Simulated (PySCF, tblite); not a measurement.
# C₃H₈GeOS: geometry, infrared bands and NMR shifts

Wanted: the infrared bands and NMR shifts of C₃H₈GeOS (`C[C@]1([O][GeH3])CS1`), by calculation.

Computed with tblite 0.8.0 and PySCF 2.14.0, with density-fitted response routines of our own, on a single molecule in the gas phase. Atoms count from 0, in the outputs and in this text.

## 1. Starting geometry

14 atoms, charge 0, multiplicity 1; geometry from: force field or distance geometry start.

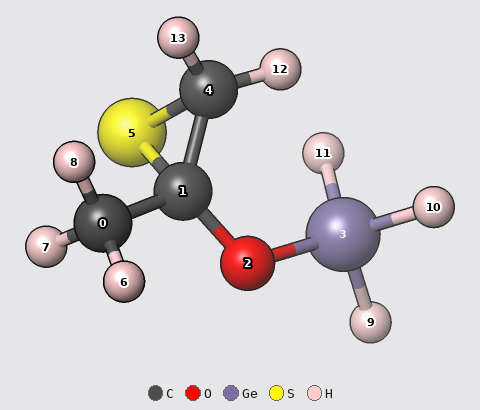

As it starts; carbon dark grey, oxygen red, germanium purple, sulfur yellow, hydrogen pink, atoms numbered.

## 2. Optimising the geometry with GFN2-xTB

What the job is given:

```
{"job": {"kind": "relax", "xc": "GFN2-xTB", "basis": "xTB"}, "charge": 0, "multiplicity": 1}
C     -1.794900    -1.005100     0.265300
C     -0.526600    -0.199100     0.007100
O      0.619000    -0.976400     0.132100
Ge     2.144400    -0.149400    -0.146700
C     -0.516300     1.277200     0.194800
S     -0.732500     0.732800    -1.553800
H     -1.619800    -1.867300     0.930300
H     -2.117700    -1.348900    -0.738100
H     -2.596300    -0.337500     0.637400
H      3.155200    -1.128100    -0.836600
H      2.832800     0.320000     1.160400
H      2.049400     1.087600    -1.072700
H      0.470600     1.809200     0.321800
H     -1.368000     1.784600     0.676600
```

Launch:

```console
> OMP_NUM_THREADS=1 python probes_run.py task.json out
```

One launch serves the whole session: the jobs run in the order shown.

Output:

```text
step      E/eV     max force
  0    -536.82622    1.961
  1    -536.96084    1.270
  2    -537.07823    0.740
  3    -537.10224    0.591
  4    -537.14994    0.400
  5    -537.16662    0.374
  6    -537.19073    0.449
  7    -537.20716    0.465
  8    -537.22513    0.349
  9    -537.23624    0.249
 10    -537.24651    0.237
 11    -537.25746    0.280
 12    -537.26881    0.317
 13    -537.27744    0.232
 14    -537.28210    0.161
 15    -537.28483    0.139
 16    -537.28762    0.169
 17    -537.29075    0.213
 18    -537.29429    0.231
 19    -537.29780    0.192
 20    -537.30066    0.126
 21    -537.30294    0.123
 22    -537.30502    0.143
 23    -537.30717    0.159
 24    -537.30979    0.142
 25    -537.31293    0.139
 26    -537.31596    0.127
 27    -537.31823    0.105
 28    -537.31974    0.088
 29    -537.32088    0.080
 30    -537.32193    0.076
 31    -537.32298    0.096
 32    -537.32404    0.112
 33    -537.32522    0.086
 34    -537.32659    0.110
 35    -537.32818    0.099
 36    -537.32999    0.141
 37    -537.33207    0.162
 38    -537.33448    0.151
 39    -537.33712    0.139
 40    -537.33969    0.131
 41    -537.34210    0.133
 42    -537.34472    0.141
 43    -537.34789    0.160
 44    -537.35126    0.197
 45    -537.35104    0.322
 46    -537.35483    0.146
 47    -537.35632    0.107
 48    -537.35794    0.090
 49    -537.36057    0.135
 50    -537.36245    0.159
 51    -537.36444    0.129
 52    -537.36589    0.085
 53    -537.36711    0.076
 54    -537.36785    0.066
 55    -537.36820    0.042
 56    -537.36835    0.031
 57    -537.36846    0.038
 58    -537.36860    0.038
 59    -537.36884    0.032
 60    -537.36897    0.032
 61    -537.36924    0.042
 62    -537.36960    0.055
 63    -537.37009    0.058
 64    -537.37052    0.061
 65    -537.37088    0.046
 66    -537.37130    0.056
 67    -537.37190    0.066
 68    -537.37275    0.078
 69    -537.37365    0.083
 70    -537.37421    0.050
 71    -537.37445    0.043
 72    -537.37459    0.037
 73    -537.37476    0.037
 74    -537.37498    0.044
 75    -537.37527    0.041
 76    -537.37557    0.041
 77    -537.37578    0.033
 78    -537.37594    0.028
 79    -537.37606    0.024
 80    -537.37617    0.025
 81    -537.37627    0.023
 82    -537.37637    0.021
 83    -537.37648    0.027
 84    -537.37663    0.033
 85    -537.37685    0.038
 86    -537.37723    0.045
 87    -537.37775    0.052
 88    -537.37837    0.080
 89    -537.37911    0.085
 90    -537.38042    0.078
 91    -537.38194    0.121
 92    -537.38608    0.222
 93    -537.39387    0.310
 94    -537.39865    0.395
 95    -537.41671    0.234
 96    -537.42632    0.291
 97    -537.43146    0.267
 98    -537.43612    0.140
 99    -537.44083    0.106
100    -537.44235    0.155
101    -537.44369    0.167
102    -537.44505    0.072
103    -537.44600    0.080
104    -537.44687    0.066
105    -537.44778    0.053
106    -537.44816    0.080
107    -537.44855    0.072
108    -537.44896    0.037
109    -537.44928    0.035
110    -537.44956    0.034
111    -537.44974    0.039
112    -537.44991    0.036
113    -537.45014    0.041
114    -537.45038    0.049
115    -537.45057    0.040
116    -537.45066    0.024
117    -537.45072    0.017
118    -537.45078    0.015
119    -537.45083    0.015
120    -537.45085    0.011
121    -537.45086    0.007
```

The steps of the relaxation: (not every step is listed)

| step | energy from step 0 (eV) | largest force (eV/Å) |
| --- | --- | --- |
| 0 | 0.0000 | 1.9612 |
| 1 | -0.1346 | 1.2702 |
| 2 | -0.2520 | 0.7397 |
| 3 | -0.2760 | 0.5913 |
| 4 | -0.3237 | 0.4002 |
| 5 | -0.3404 | 0.3738 |
| 6 | -0.3645 | 0.4486 |
| 7 | -0.3809 | 0.4654 |
| 8 | -0.3989 | 0.3493 |
| 18 | -0.4681 | 0.2313 |
| 28 | -0.4935 | 0.0881 |
| 38 | -0.5083 | 0.1514 |
| 48 | -0.5317 | 0.0895 |
| 58 | -0.5424 | 0.0385 |
| 68 | -0.5465 | 0.0784 |
| 78 | -0.5497 | 0.0283 |
| 88 | -0.5521 | 0.0802 |
| 98 | -0.6099 | 0.1396 |
| 108 | -0.6227 | 0.0374 |
| 116 | -0.6244 | 0.0241 |
| 117 | -0.6245 | 0.0171 |
| 118 | -0.6246 | 0.0153 |
| 119 | -0.6246 | 0.0149 |
| 120 | -0.6246 | 0.0112 |
| 121 | -0.6246 | 0.0068 |

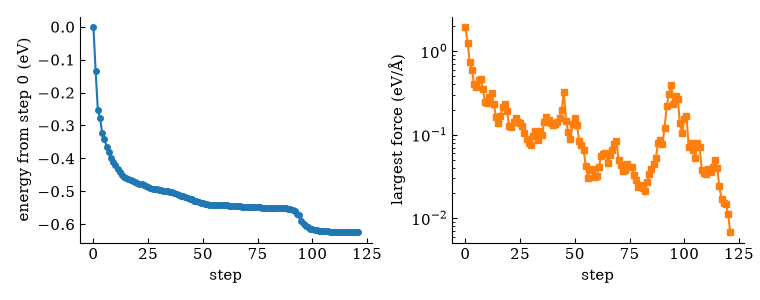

Energy and largest force along the relaxation.

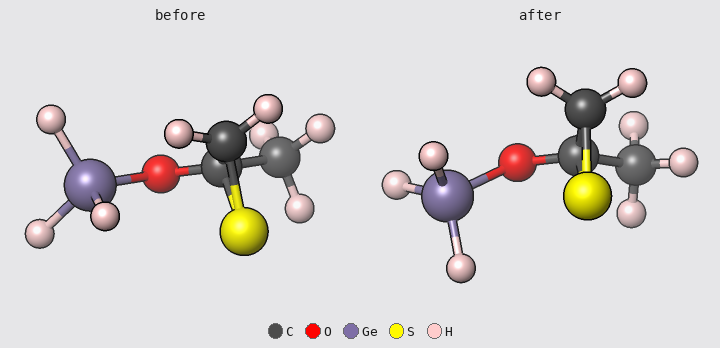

Before and after, at one scale.

Close pairs (by a distance rule), those that changed most:

| bond | before (Å) | after (Å) | change (Å) |
| --- | --- | --- | --- |
| Ge3–H9 | 1.567 | 1.490 | -0.077 |
| Ge3–H11 | 1.548 | 1.495 | -0.053 |
| Ge3–H10 | 1.550 | 1.500 | -0.050 |
| C4–H12 | 1.128 | 1.084 | -0.045 |
| C4–S5 | 1.844 | 1.803 | -0.041 |
| C1–O2 | 1.390 | 1.359 | -0.031 |
| C0–H8 | 1.107 | 1.086 | -0.021 |
| C4–H13 | 1.102 | 1.081 | -0.021 |

The next job starts from the end point, and lists it.

## 3. Infrared spectrum with GFN2-xTB

What the job is given:

```
{"job": {"kind": "ir", "xc": "GFN2-xTB", "basis": "xTB"}, "charge": 0, "multiplicity": 1}
C     -1.715321    -0.949580    -0.015202
C     -0.495961    -0.071200     0.085183
O      0.661118    -0.773454     0.205721
Ge     2.195210    -0.188361    -0.475330
C     -0.594547     1.254199     0.738659
S     -0.434857     1.359457    -1.053878
H     -1.819972    -1.518108     0.908018
H     -1.595138    -1.648195    -0.840485
H     -2.605933    -0.349143    -0.177781
H      3.073235    -1.260260     0.073821
H      2.535378     1.165738     0.073596
H      2.085631    -0.202274    -1.965937
H      0.263475     1.601215     1.302354
H     -1.552994     1.579494     1.119097
```

Output:

```text
mode    cm-1     km/mol
  1      96.3      4.24
  2     116.0     11.81
  3     165.2      0.07
  4     217.7      1.01
  5     268.7      8.10
  6     277.7      2.23
  7     395.1      0.81
  8     441.4      6.87
  9     493.8     63.80
 10     578.4     99.00
 11     602.4     11.73
 12     646.1    135.61
 13     694.6     41.15
 14     744.4    240.46
 15     801.8    121.80
 16     810.7    133.35
 17     882.8     43.06
 18     898.8      8.63
 19     929.1     21.92
 20    1002.8     22.57
 21    1019.7     12.88
 22    1050.7     48.82
 23    1230.4    145.15
 24    1299.0     95.81
 25    1391.8     17.38
 26    1411.6     19.73
 27    1457.7      2.67
 28    1474.1      2.04
 29    1961.3     92.96
 30    2039.1    371.20
 31    2092.8    428.11
 32    3012.5     12.26
 33    3027.7      9.12
 34    3034.5      8.42
 35    3048.2     12.54
 36    3062.6      9.30
```

The strongest bands and the atoms that carry them (share of the mass-weighted mode):

| cm⁻¹ | km/mol | atoms |
| --- | --- | --- |
| 578 | 99.0 | H11 43 %, H10 35 % |
| 646 | 135.6 | O2 31 %, C1 20 %, H9 18 % |
| 744 | 240.5 | H9 36 %, H11 29 %, H10 26 % |
| 802 | 121.8 | H11 52 %, H10 41 % |
| 811 | 133.3 | H9 54 %, H10 32 %, H11 12 % |
| 1230 | 145.2 | C1 65 %, O2 11 % |
| 2039 | 371.2 | H11 67 %, H10 27 % |
| 2093 | 428.1 | H9 85 %, H11 11 % |

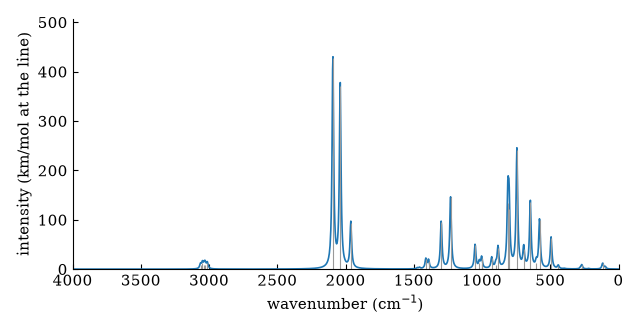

The infrared spectrum from these modes, unscaled. Lines are broadened to a width of 14 cm⁻¹ (Lorentzian).

## 4. Nuclear shieldings: PBE0/pcSseg-1

The job, as its differences from that of step 3:

```diff
@@ -1,2 +1,2 @@
-{"job": {"kind": "ir", "xc": "GFN2-xTB", "basis": "xTB"}, "charge": 0, "multiplicity": 1}
+{"job": {"kind": "nmr", "xc": "PBE0", "basis": "pcSseg-1"}, "charge": 0, "multiplicity": 1}
 C     -1.715321    -0.949580    -0.015202
```

Method: GIAO PBE0/pcSseg-1 NMR shielding, non-relativistic, gas phase.

Output:

```text
coarse grid: 54232 points
cycle   1  E = -2668.5243812692  dE =  1.968e-01  |g| = 1.085e+00  |ddm| = 3.539e+00
cycle   2  E = -2668.3625693611  dE =  1.618e-01  |g| = 1.415e+00  |ddm| = 1.563e+00
cycle   3  E = -2668.6377888813  dE = -2.752e-01  |g| = 2.651e-01  |ddm| = 1.161e+00
cycle   4  E = -2668.6499971540  dE = -1.221e-02  |g| = 7.193e-02  |ddm| = 2.599e-01
cycle   5  E = -2668.6507536712  dE = -7.565e-04  |g| = 2.057e-02  |ddm| = 8.085e-02
cycle   6  E = -2668.6508550933  dE = -1.014e-04  |g| = 5.749e-03  |ddm| = 2.647e-02
cycle   7  E = -2668.6508625361  dE = -7.443e-06  |g| = 1.098e-03  |ddm| = 7.073e-03
final grid: 112592 points
cycle   8  E = -2668.6509026026  dE =  7.914e-08  |g| = 1.348e-03  |ddm| = 3.381e-03
cycle   9  E = -2668.6509021485  dE =  4.541e-07  |g| = 1.921e-03  |ddm| = 3.831e-03
cycle  10  E = -2668.6509030460  dE = -8.975e-07  |g| = 2.156e-04  |ddm| = 2.193e-03
cycle  11  E = -2668.6509030577  dE = -1.170e-08  |g| = 4.085e-05  |ddm| = 2.772e-04
cycle  12  E = -2668.6509030580  dE = -3.483e-10  |g| = 9.326e-06  |ddm| = 4.265e-05
converged SCF energy = -2668.6509030580

GIAO shielding tensors (ppm)
atom      isotropic    diamagn.    paramagn.     s11        s22        s33       span
  0 C      155.878     245.060     -89.182    128.871    152.276    186.489     57.618
  1 C      103.707     246.873    -143.166     54.260    104.120    152.743     98.483
  2 O      273.416     403.788    -130.372    168.632    297.635    353.981    185.349
  3 Ge    1438.868    2755.800   -1316.932   1301.150   1414.225   1601.228    300.078
  4 C      153.673     254.290    -100.617    130.667    154.018    176.334     45.667
  5 S      634.816    1057.524    -422.708    227.800    650.244   1026.403    798.603
  6 H       29.337      28.600       0.737     25.208     26.529     36.274     11.066
  7 H       29.224      29.002       0.222     25.271     27.402     34.999      9.728
  8 H       30.608      29.405       1.203     25.294     28.639     37.891     12.596
  9 H       27.377      28.866      -1.490     20.226     22.522     39.383     19.157
 10 H       27.094      28.922      -1.828     19.451     24.557     37.274     17.823
 11 H       26.907      28.994      -2.087     19.697     23.593     37.429     17.732
 12 H       29.139      31.412      -2.273     23.528     27.917     35.973     12.445
 13 H       29.328      31.159      -1.831     23.935     25.800     38.247     14.312
```

Wall time 47 s (1 thread of Arm Neoverse N1, shared host); peak memory 0.74 GiB.

The references, computed at this level on geometries of the same kind, shield at (ppm): ¹H TMS 31.72, ¹³C TMS 186.9, ¹⁷O H2O 336.1, ³³S CS2 504, ⁷³Ge GeMe4 1331. Their shielding less the atom's gives the shift. The references are single molecules in the gas phase, so shifts against H2O, NH3, PH3, H3PO4 or CFCl3 are not on the usual liquid scales and can be off by tens of ppm. Atoms listed in one row are averaged.

| atoms | environment | σ (ppm) | δ (ppm) |
| --- | --- | --- | --- |
| C1 | thiirane ring carbon | 103.7 | 83.2 |
| C4 | thiirane ring carbon | 153.7 | 33.3 |
| C0 | methyl carbon | 155.9 | 31.0 |
| H9, H10, H11 | hydrogen on a germanium bonded to O | 27.13 | 4.59 |
| H12 | hydrogen on a thiirane ring carbon | 29.14 | 2.58 |
| H13 | hydrogen on a thiirane ring carbon | 29.33 | 2.39 |
| H6, H7, H8 | hydrogen on a methyl carbon | 29.72 | 1.99 |
| O2 | oxygen bonded to C, Ge | 273.4 | 62.7 |
| Ge3 | germanium bonded to O, 3 H | 1439 | -108 |
| S5 | sulfide sulfur | 635 | -131 |

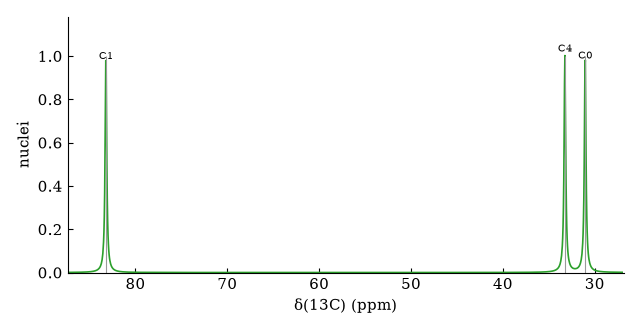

¹³C lines at the computed shifts, without couplings. Lines are broadened to a width of 0.21 ppm (Lorentzian).

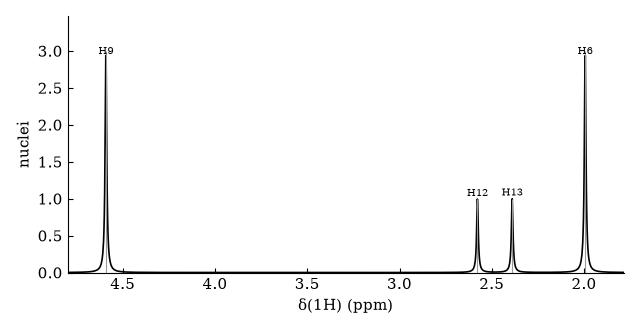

¹H lines at the computed shifts, without couplings. Lines are broadened to a width of 0.01 ppm (Lorentzian).

Charges from the same density, by scheme (e):

| atoms | Mulliken | IAO | Hirshfeld | ESP fit |
| --- | --- | --- | --- | --- |
| C0 | -0.12 | -0.43 | -0.12 | -0.67 |
| C1 | -0.12 | 0.21 | 0.09 | 0.54 |
| O2 | -0.66 | -0.59 | -0.23 | -0.44 |
| Ge3 | 0.51 | 0.71 | 0.37 | 0.40 |
| C4 | -0.15 | -0.35 | -0.09 | -0.37 |
| S5 | -0.11 | -0.05 | -0.05 | -0.21 |

ESP fit charges:

C0 -0.67; C1 0.54; O2 -0.44; Ge3 0.40; C4 -0.37; S5 -0.21; H6 0.19; H7 0.20; H8 0.17; H9 -0.05; H10 -0.07; H11 -0.04; H12 0.18; H13 0.18

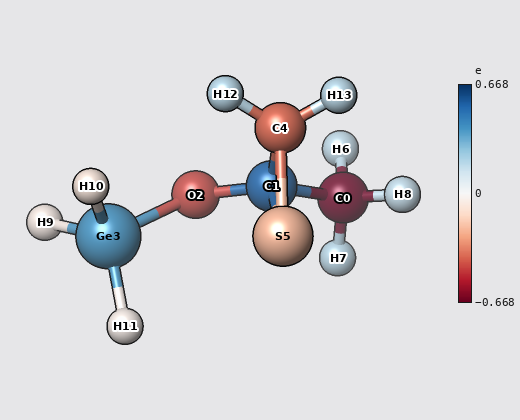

ESP fit charges, as colours on the atoms.

Mayer bond orders: C0–C1 1.01, C1–O2 0.98, O2–Ge3 0.74, C1–C4 0.94, C4–S5 0.90, S5–C1 0.96.

Ring of atoms C1, C4, S5: NICS(0) -44.3, NICS(1) -7.4, NICS(1)zz -21.5 ppm (means of both faces).

In rings of three or four atoms NICS is ruled by the nearby σ bonds, so it says little on aromaticity.

## 5. Results

| quantity | value |
| --- | --- |
| strongest single infrared mode (GFN2-xTB) | 2093 cm⁻¹, 428 km/mol |
| zero-point energy (GFN2-xTB) | 61.0 kcal/mol |
| ¹³C shifts against TMS (PBE0/pcSseg-1) | 83.2, 33.3, 31.0 ppm |
| ¹H shifts against TMS (PBE0/pcSseg-1, means over atoms taken as alike) | 4.59, 2.58, 2.39, 1.99 ppm |
| ¹⁷O shifts against H2O (PBE0/pcSseg-1) | 62.7 ppm |
| ⁷³Ge shifts against GeMe4 (PBE0/pcSseg-1) | -108 ppm |
| ³³S shifts against CS2 (PBE0/pcSseg-1) | -131 ppm |

The optimisation took 121 steps and gained 0.625 eV; among the close pairs (by a distance rule), Ge3–H9 changed most, from 1.567 to 1.490 Å. All 36 modes are real, so the xTB geometry is a minimum. The strongest single mode, at 2093 cm⁻¹, moves mainly H9. Unscaled tight-binding wavenumbers are off by several per cent, some by more. Its intensities can rank the bands wrongly. At PBE0/pcSseg-1: Shielding is most anisotropic at S5 (span 799 ppm, paramagnetic term -423 ppm). Spin-orbit coupling is left out, which matters for shieldings and couplings at and beside the heavy atoms.
